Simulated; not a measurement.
# F- + HF (HF₂−): an exchange reaction of three atoms

Aim: map the energy of F- + HF (the system F + FH), charge −1 over two coordinates, and find its wells, ridges and stiffness.

Method: RHF-CCSD(T), frozen core/def2-TZVPD; program: unnamed code.

### Step 1. The part F− alone, at the geometry typed

File input.yaml:

```yaml
crystal:
  periodic: [false, false, false]
  atoms:
    - { symbol: F, position_ang: [0.0, 0.0, 0.0] }
total_charge: -1
basis:
  gaussian: { orbitals: def2-TZVPD }
hamiltonian:
  xc: hf
correlation:
  method: ccsd_t
```

Command:

```
$ dft run input.yaml --threads 1 --pin off --max-ram 2560MiB --backend cpu --events-out ev --progress --plain --runs-dir out
```

Log:

```text
Warning: RAYON_NUM_THREADS=1 ignored (pool sized by the plan → 1); use --threads N
Engine: dft, aarch64-unknown-linux-gnu
Functional definition: HF
  exchange = exact_x
  correlation = 0
257 factors; integrals over basis functions are off by at most 1.5e-4 eV
mean field evaluation 1: about -2703.7090 eV, gradient 4.3e1 eV
mean field evaluation 2: about -2703.7168 eV, gradient 4.3e1 eV
mean field evaluation 4: about -2706.3221 eV, gradient 2.5e0 eV
mean field evaluation 8: about -2706.3309 eV, gradient 3.2e-4 eV
mean field evaluation 16: about -2706.3307 eV, gradient 2.5e-1 eV
mean field -2706.33087263 eV, -99.4558251521 hartree, gradient 3.0e-6 eV, S^2 0.000000; 0 other end points of the search recorded, 0 dependent functions left out
1 core orbitals not correlated: weight in the atoms' cores, before any rotation towards them, 1.000 or more for the frozen orbitals, at most 0.000 for the correlated occupied ones
reference -2706.33087263 eV, -99.4558251521 hartree; 4, 4 occupied and 35, 35 virtual orbitals, 257 factors
second order -7.81390746 eV of doubles, -0.00000000 eV of singles
cycle   1  -7.41661809 eV  change    4.0e-1 eV  update   9.9e-2
cycle   2  -7.61657777 eV  change   -2.0e-1 eV  update   4.5e-2
cycle   3  -7.67331712 eV  change   -5.7e-2 eV  update   1.7e-2
cycle   4  -7.66508322 eV  change    8.2e-3 eV  update   5.6e-3
cycle   5  -7.66111588 eV  change    4.0e-3 eV  update   1.0e-3
cycle   6  -7.66135869 eV  change   -2.4e-4 eV  update   4.1e-4
cycle   7  -7.66124011 eV  change    1.2e-4 eV  update   8.3e-5
cycle   8  -7.66118134 eV  change    5.9e-5 eV  update   2.2e-5
cycle   9  -7.66117941 eV  change    1.9e-6 eV  update   3.3e-6
perturbative tasks: 0 of 16
perturbative correction -0.25873589 eV, -0.0095083687 hartree
Total energy: -2714.25078793 eV, -99.7468766712 hartree
```

It took 0.21 s on 1 thread of Arm Neoverse V2, shared host; peak memory 0.078 GiB.

### Step 2. Reference run: HF, relaxed

File input.yaml:

```yaml
crystal:
  periodic: [false, false, false]
  atoms:
    - { symbol: H, position_ang: [0.0, 0.0, 0.0] }
    - { symbol: F, position_ang: [0.91, 0.0, 0.0] }
basis:
  gaussian: { orbitals: def2-TZVPD }
hamiltonian:
  xc: hf
output:
  forces: true
correlation:
  method: ccsd_t
relax:
  f_tol: 0.003
  max_steps: 120
```

Command:

```
$ dft run input.yaml --threads 1 --pin off --max-ram 2560MiB --backend cpu --events-out ev --progress --plain --runs-dir out
```

Log:

```text
Warning: RAYON_NUM_THREADS=1 ignored (pool sized by the plan → 1); use --threads N
The last accepted step is kept in <dir> (removed where the run ends without a failure and the disk answers)
[... 4 set-up lines as earlier in the session ...]
362 factors; integrals over basis functions are off by at most 6.0e-4 eV
mean field evaluation 1: about -2721.9768 eV, gradient 2.5e1 eV
mean field evaluation 2: about -2721.9768 eV, gradient 2.5e1 eV
mean field evaluation 4: about -2722.9068 eV, gradient 1.2e0 eV
mean field evaluation 8: about -2722.9111 eV, gradient 4.9e-5 eV
mean field evaluation 16: about -2722.9106 eV, gradient 3.2e-1 eV
mean field -2722.91108122 eV, -100.0651365795 hartree, gradient 1.2e-6 eV, S^2 0.000000; 0 other end points of the search recorded, 0 dependent functions left out
1 core orbitals not correlated: weight in the atoms' cores, before any rotation towards them, 1.000 or more for the frozen orbitals, at most 0.000 for the correlated occupied ones
reference -2722.91108122 eV, -100.0651365795 hartree; 4, 4 occupied and 44, 44 virtual orbitals, 362 factors
second order -7.34881869 eV of doubles, -0.00000000 eV of singles
cycle   1  -7.26906037 eV  change    8.0e-2 eV  update   4.6e-2
cycle   2  -7.38656571 eV  change   -1.2e-1 eV  update   1.2e-2
cycle   3  -7.41610826 eV  change   -3.0e-2 eV  update   5.5e-3
cycle   4  -7.41203783 eV  change    4.1e-3 eV  update   9.3e-4
cycle   5  -7.41170643 eV  change    3.3e-4 eV  update   3.0e-4
cycle   6  -7.41180455 eV  change   -9.8e-5 eV  update   7.1e-5
cycle   7  -7.41178600 eV  change    1.9e-5 eV  update   2.1e-5
cycle   8  -7.41177726 eV  change    8.7e-6 eV  update   5.6e-6
cycle   9  -7.41177535 eV  change    1.9e-6 eV  update   1.4e-6
perturbative tasks: 0 of 16
perturbative correction -0.17847825 eV, -0.0065589547 hartree
the calculation of the forces begins
relax step   1: F+E_penalty+E_count = -2730.50133483 eV  Δ(F+E_penalty+E_count) = +0.000e0 eV  max|allowed force component| = 8.522e-1 eV/Å  Δτ_max = 0.0000 Å  (43 SCF iters, accepted)
these checks for a lower state are left out or cut short: starts, cluster_reference, orbital_swaps, neighbouring_geometries, increment
362 factors; integrals over basis functions are off by at most 6.4e-4 eV
mean field -2722.90016583 eV, -100.0647354461 hartree, gradient 2.9e-6 eV, S^2 0.000000; 0 other end points of the search recorded, 0 dependent functions left out
1 core orbitals not correlated: weight in the atoms' cores, before any rotation towards them, 1.000 or more for the frozen orbitals, at most 0.000 for the correlated occupied ones
reference -2722.90016583 eV, -100.0647354461 hartree; 4, 4 occupied and 44, 44 virtual orbitals, 362 factors
second order -7.36566685 eV of doubles, -0.00000000 eV of singles
cycle   1  -7.28122327 eV  change    8.4e-2 eV  update   4.6e-2
cycle   2  -7.40060520 eV  change   -1.2e-1 eV  update   1.2e-2
cycle   3  -7.43084530 eV  change   -3.0e-2 eV  update   5.7e-3
cycle   4  -7.42668006 eV  change    4.2e-3 eV  update   9.5e-4
cycle   5  -7.42635083 eV  change    3.3e-4 eV  update   3.1e-4
cycle   6  -7.42645172 eV  change   -1.0e-4 eV  update   7.2e-5
cycle   7  -7.42643323 eV  change    1.8e-5 eV  update   2.1e-5
cycle   8  -7.42642442 eV  change    8.8e-6 eV  update   5.7e-6
cycle   9  -7.42642261 eV  change    1.8e-6 eV  update   1.5e-6
perturbative tasks: 0 of 16
perturbative correction -0.18024555 eV, -0.0066239020 hartree
the calculation of the forces begins
relax step   2: F+E_penalty+E_count = -2730.50683399 eV  Δ(F+E_penalty+E_count) = -5.499e-3 eV  max|allowed force component| = 1.590e-1 eV/Å  Δτ_max = 0.0055 Å  (30 SCF iters, accepted)
these checks for a lower state are left out or cut short: starts, cluster_reference, orbital_swaps, neighbouring_geometries, increment
362 factors; integrals over basis functions are off by at most 6.5e-4 eV
mean field evaluation 32: about -2722.8966 eV, gradient 4.6e-5 eV
mean field -2722.89656080 eV, -100.0646029637 hartree, gradient 1.3e-6 eV, S^2 0.000000; 0 other end points of the search recorded, 0 dependent functions left out
1 core orbitals not correlated: weight in the atoms' cores, before any rotation towards them, 1.000 or more for the frozen orbitals, at most 0.000 for the correlated occupied ones
reference -2722.89656080 eV, -100.0646029637 hartree; 4, 4 occupied and 44, 44 virtual orbitals, 362 factors
second order -7.36957761 eV of doubles, -0.00000000 eV of singles
cycle   1  -7.28403977 eV  change    8.6e-2 eV  update   4.7e-2
cycle   2  -7.40386263 eV  change   -1.2e-1 eV  update   1.2e-2
cycle   3  -7.43426795 eV  change   -3.0e-2 eV  update   5.7e-3
cycle   4  -7.43007967 eV  change    4.2e-3 eV  update   9.6e-4
cycle   5  -7.42975129 eV  change    3.3e-4 eV  update   3.1e-4
cycle   6  -7.42985308 eV  change   -1.0e-4 eV  update   7.2e-5
cycle   7  -7.42983463 eV  change    1.8e-5 eV  update   2.1e-5
cycle   8  -7.42982571 eV  change    8.9e-6 eV  update   5.7e-6
cycle   9  -7.42982382 eV  change    1.9e-6 eV  update   1.5e-6
perturbative tasks: 0 of 16
perturbative correction -0.18065852 eV, -0.0066390783 hartree
the calculation of the forces begins
relax step   3: F+E_penalty+E_count = -2730.50704314 eV  Δ(F+E_penalty+E_count) = -2.092e-4 eV  max|allowed force component| = 5.453e-3 eV/Å  Δτ_max = 0.0013 Å  (28 SCF iters, accepted)
these checks for a lower state are left out or cut short: starts, cluster_reference, orbital_swaps, neighbouring_geometries, increment
362 factors; integrals over basis functions are off by at most 6.5e-4 eV
mean field -2722.89642513 eV, -100.0645979781 hartree, gradient 5.7e-7 eV, S^2 0.000000; 0 other end points of the search recorded, 0 dependent functions left out
1 core orbitals not correlated: weight in the atoms' cores, before any rotation towards them, 1.000 or more for the frozen orbitals, at most 0.000 for the correlated occupied ones
reference -2722.89642513 eV, -100.0645979781 hartree; 4, 4 occupied and 44, 44 virtual orbitals, 362 factors
second order -7.36971692 eV of doubles, -0.00000000 eV of singles
cycle   1  -7.28413990 eV  change    8.6e-2 eV  update   4.7e-2
cycle   2  -7.40397867 eV  change   -1.2e-1 eV  update   1.2e-2
cycle   3  -7.43438990 eV  change   -3.0e-2 eV  update   5.7e-3
cycle   4  -7.43020085 eV  change    4.2e-3 eV  update   9.6e-4
cycle   5  -7.42987242 eV  change    3.3e-4 eV  update   3.1e-4
cycle   6  -7.42997438 eV  change   -1.0e-4 eV  update   7.2e-5
cycle   7  -7.42995574 eV  change    1.9e-5 eV  update   2.1e-5
cycle   8  -7.42994695 eV  change    8.8e-6 eV  update   5.7e-6
cycle   9  -7.42994514 eV  change    1.8e-6 eV  update   1.5e-6
perturbative tasks: 0 of 16
perturbative correction -0.18067327 eV, -0.0066396202 hartree
the calculation of the forces begins
relax step   4: F+E_penalty+E_count = -2730.50704355 eV  Δ(F+E_penalty+E_count) = -4.028e-7 eV  max|allowed force component| = 3.538e-5 eV/Å  Δτ_max = 0.0000 Å  (22 SCF iters, accepted)
362 factors; integrals over basis functions are off by at most 6.5e-4 eV
mean field -2722.89642513 eV, -100.0645979781 hartree, gradient 5.7e-7 eV, S^2 0.000000; 1 other end points of the search recorded, 0 dependent functions left out
mean field evaluation 64: about -2722.8964 eV, gradient 2.9e-3 eV
1 core orbitals not correlated: weight in the atoms' cores, before any rotation towards them, 1.000 or more for the frozen orbitals, at most 0.000 for the correlated occupied ones
reference -2722.89642513 eV, -100.0645979781 hartree; 4, 4 occupied and 44, 44 virtual orbitals, 362 factors
second order -7.36971692 eV of doubles, -0.00000000 eV of singles
cycle   1  -7.28413990 eV  change    8.6e-2 eV  update   4.7e-2
cycle   2  -7.40397867 eV  change   -1.2e-1 eV  update   1.2e-2
cycle   3  -7.43438990 eV  change   -3.0e-2 eV  update   5.7e-3
cycle   4  -7.43020085 eV  change    4.2e-3 eV  update   9.6e-4
cycle   5  -7.42987242 eV  change    3.3e-4 eV  update   3.1e-4
cycle   6  -7.42997438 eV  change   -1.0e-4 eV  update   7.2e-5
cycle   7  -7.42995574 eV  change    1.9e-5 eV  update   2.1e-5
cycle   8  -7.42994695 eV  change    8.8e-6 eV  update   5.7e-6
cycle   9  -7.42994514 eV  change    1.8e-6 eV  update   1.5e-6
perturbative tasks: 0 of 16
perturbative correction -0.18067327 eV, -0.0066396202 hartree
the calculation of the forces begins
Total energy: -2730.50704355 eV, -100.3442830461 hartree
Atom 0 at    -0.006809     0.000000     0.000000 Å, force    -0.000035    -0.000000    -0.000000 eV/Å
Atom 1 at     0.916809    -0.000000    -0.000000 Å, force     0.000035    -0.000000     0.000000 eV/Å
Dipole moment:    -0.375241    -0.000000     0.000000 e Å
```

Wall time 3.9 s (1 thread of Arm Neoverse V2, shared host); peak memory 0.12 GiB.

Step by step:

```
step  energy from step 1 (eV)  largest force component (eV/Å)
   1                   0.0000                          0.8522
   2                  -0.0055                          0.1590
   3                  -0.0057                          0.0055
   4                  -0.0057                          0.0000
```

The bond:

```
 bond  before (Å)  after (Å)  change (Å)
H1–F2       0.910      0.924      +0.014
```

### Step 3. Plan of the scan

First coordinate, distance F1–H2: 13 values from 0.728 to 2.728 Å. Second coordinate, distance H2–F3: 13 values from 0.728 to 2.728 Å.

Nothing else is relaxed (the angle F1–H2–F3 is fixed at 100 degrees). Energies count from F with charge -1 far from the relaxed HF (each part in its own basis). Points are written as (first, second).

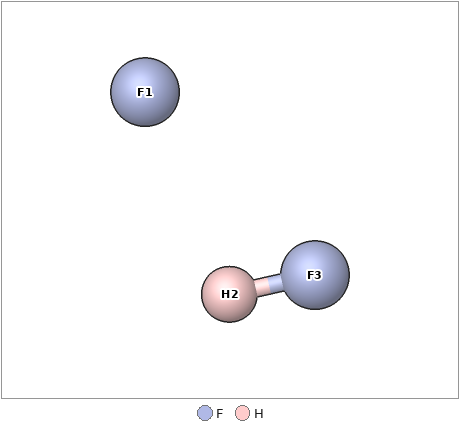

The geometry at (2.306 Å, 0.923 Å).

Of the runs on the grid, 2 are shown in the steps below; the others differ only in the two coordinates.

### Step 4. Point (2.306 Å, 0.923 Å)

File input.yaml:

```yaml
crystal:
  periodic: [false, false, false]
  atoms:
    - { symbol: F, position_ang: [-2.306, 0.0, 0.0] }
    - { symbol: H, position_ang: [0.0, 0.0, 0.0] }
    - { symbol: F, position_ang: [0.160277, 0.908978, 0.0] }
total_charge: -1
basis:
  gaussian: { orbitals: def2-TZVPD }
hamiltonian:
  xc: hf
output:
  forces: true
correlation:
  method: ccsd_t
```

Command:

```
$ dft run input.yaml --threads 1 --pin off --max-ram 2560MiB --backend cpu --events-out ev --progress --plain --runs-dir out
```

Log:

```text
Warning: RAYON_NUM_THREADS=1 ignored (pool sized by the plan → 1); use --threads N
[... 4 set-up lines as earlier in the session ...]
597 factors; integrals over basis functions are off by at most 1.2e-3 eV
mean field evaluation 1: about -5428.6440 eV, gradient 2.1e1 eV
mean field evaluation 2: about -5428.6463 eV, gradient 2.1e1 eV
mean field evaluation 4: about -5429.5001 eV, gradient 1.8e0 eV
mean field evaluation 8: about -5429.5078 eV, gradient 1.1e-4 eV
mean field evaluation 16: about -5429.5068 eV, gradient 6.4e-1 eV
mean field -5429.50779164 eV, -199.5307310901 hartree, gradient 1.1e-6 eV, S^2 0.000000; 0 other end points of the search recorded, 0 dependent functions left out
2 core orbitals not correlated: weight in the atoms' cores, before any rotation towards them, 1.000 or more for the frozen orbitals, at most 0.000 for the correlated occupied ones
reference -5429.50779164 eV, -199.5307310901 hartree; 8, 8 occupied and 79, 79 virtual orbitals, 597 factors
second order -15.19928595 eV of doubles, -0.00000000 eV of singles
cycle   1  -14.72892638 eV  change    4.7e-1 eV  update   1.1e-1
cycle   2  -15.03210751 eV  change   -3.0e-1 eV  update   4.4e-2
cycle   3  -15.12332131 eV  change   -9.1e-2 eV  update   2.0e-2
cycle   4  -15.12586392 eV  change   -2.5e-3 eV  update   7.3e-3
cycle   5  -15.11733595 eV  change    8.5e-3 eV  update   2.8e-3
cycle   6  -15.11572189 eV  change    1.6e-3 eV  update   1.2e-3
cycle   7  -15.11635281 eV  change   -6.3e-4 eV  update   5.4e-4
cycle   8  -15.11634997 eV  change    2.8e-6 eV  update   2.3e-4
cycle   9  -15.11621584 eV  change    1.3e-4 eV  update   9.3e-5
cycle  10  -15.11627572 eV  change   -6.0e-5 eV  update   4.1e-5
cycle  11  -15.11628839 eV  change   -1.3e-5 eV  update   1.8e-5
cycle  12  -15.11626312 eV  change    2.5e-5 eV  update   8.1e-6
cycle  13  -15.11626635 eV  change   -3.2e-6 eV  update   3.0e-6
perturbative tasks: 0 of 350
perturbative tasks: 32 of 350
perturbative tasks: 64 of 350
perturbative tasks: 96 of 350
perturbative tasks: 128 of 350
perturbative tasks: 160 of 350
perturbative tasks: 192 of 350
perturbative tasks: 224 of 350
perturbative tasks: 256 of 350
perturbative tasks: 288 of 350
perturbative tasks: 320 of 350
perturbative correction -0.44473327 eV, -0.0163436462 hartree
the calculation of the forces begins
Total energy: -5445.06879126 eV, -200.1025872785 hartree
Atom 0 at    -2.306000     0.000000     0.000000 Å, force     0.068814    -0.436398    -0.000000 eV/Å
Atom 1 at     0.000000     0.000000     0.000000 Å, force    -1.256436    -0.020243     0.000000 eV/Å
Atom 2 at     0.160277     0.908978     0.000000 Å, force     1.187622     0.456642    -0.000000 eV/Å
Dipole moment:     1.097255     0.069887    -0.000000 e Å
```

It took 16 s on 1 thread of Arm Neoverse V2, shared host; peak memory 0.37 GiB.

That is −30 kJ/mol from the zero.

### Step 5. Point (1.058 Å, 1.720 Å)

File input.yaml:

```yaml
crystal:
  periodic: [false, false, false]
  atoms:
    - { symbol: F, position_ang: [-1.058, 0.0, 0.0] }
    - { symbol: H, position_ang: [0.0, 0.0, 0.0] }
    - { symbol: F, position_ang: [0.298675, 1.693869, 0.0] }
total_charge: -1
basis:
  gaussian: { orbitals: def2-TZVPD }
hamiltonian:
  xc: hf
output:
  forces: true
correlation:
  method: ccsd_t
```

Command:

```
$ dft run input.yaml --threads 1 --pin off --max-ram 2560MiB --backend cpu --events-out ev --progress --plain --runs-dir out
```

Log:

```text
Warning: RAYON_NUM_THREADS=1 ignored (pool sized by the plan → 1); use --threads N
[... 4 set-up lines as earlier in the session ...]
598 factors; integrals over basis functions are off by at most 1.1e-3 eV
mean field evaluation 1: about -5428.2353 eV, gradient 1.9e1 eV
mean field evaluation 2: about -5428.2380 eV, gradient 1.9e1 eV
mean field evaluation 4: about -5428.8936 eV, gradient 2.1e0 eV
mean field evaluation 8: about -5428.9036 eV, gradient 3.2e-4 eV
mean field evaluation 16: about -5428.9022 eV, gradient 5.6e-1 eV
mean field -5428.90360055 eV, -199.5085274770 hartree, gradient 1.4e-6 eV, S^2 0.000000; 0 other end points of the search recorded, 0 dependent functions left out
2 core orbitals not correlated: weight in the atoms' cores, before any rotation towards them, 1.000 or more for the frozen orbitals, at most 0.000 for the correlated occupied ones
reference -5428.90360055 eV, -199.5085274770 hartree; 8, 8 occupied and 79, 79 virtual orbitals, 598 factors
second order -15.44496588 eV of doubles, -0.00000000 eV of singles
cycle   1  -14.90412598 eV  change    5.4e-1 eV  update   1.1e-1
cycle   2  -15.23653666 eV  change   -3.3e-1 eV  update   4.3e-2
cycle   3  -15.33099909 eV  change   -9.4e-2 eV  update   2.0e-2
cycle   4  -15.33209267 eV  change   -1.1e-3 eV  update   7.4e-3
cycle   5  -15.32265848 eV  change    9.4e-3 eV  update   2.9e-3
cycle   6  -15.32189909 eV  change    7.6e-4 eV  update   1.3e-3
cycle   7  -15.32261578 eV  change   -7.2e-4 eV  update   5.6e-4
cycle   8  -15.32252580 eV  change    9.0e-5 eV  update   2.3e-4
cycle   9  -15.32241445 eV  change    1.1e-4 eV  update   9.7e-5
cycle  10  -15.32251866 eV  change   -1.0e-4 eV  update   4.4e-5
cycle  11  -15.32249505 eV  change    2.4e-5 eV  update   2.1e-5
cycle  12  -15.32247297 eV  change    2.2e-5 eV  update   8.8e-6
cycle  13  -15.32248352 eV  change   -1.1e-5 eV  update   4.0e-6
perturbative tasks: 0 of 350
perturbative tasks: 32 of 350
perturbative tasks: 64 of 350
perturbative tasks: 96 of 350
perturbative tasks: 128 of 350
perturbative tasks: 160 of 350
perturbative tasks: 192 of 350
perturbative tasks: 224 of 350
perturbative tasks: 256 of 350
perturbative tasks: 288 of 350
perturbative tasks: 320 of 350
perturbative correction -0.48162478 eV, -0.0176993843 hartree
the calculation of the forces begins
Total energy: -5444.70770884 eV, -200.0893177445 hartree
Atom 0 at    -1.058000     0.000000     0.000000 Å, force     2.416419    -2.695962     0.000000 eV/Å
Atom 1 at     0.000000     0.000000     0.000000 Å, force    -4.195983     2.153490     0.000000 eV/Å
Atom 2 at     0.298675     1.693869     0.000000 Å, force     1.779564     0.542472     0.000000 eV/Å
Dipole moment:    -0.166929    -0.652545    -0.000000 e Å
```

It took 15 s on 1 thread of Arm Neoverse V2, shared host; peak memory 0.37 GiB.

Energy on the map's scale: 4.8 kJ/mol.

[end of part 1 of 2]
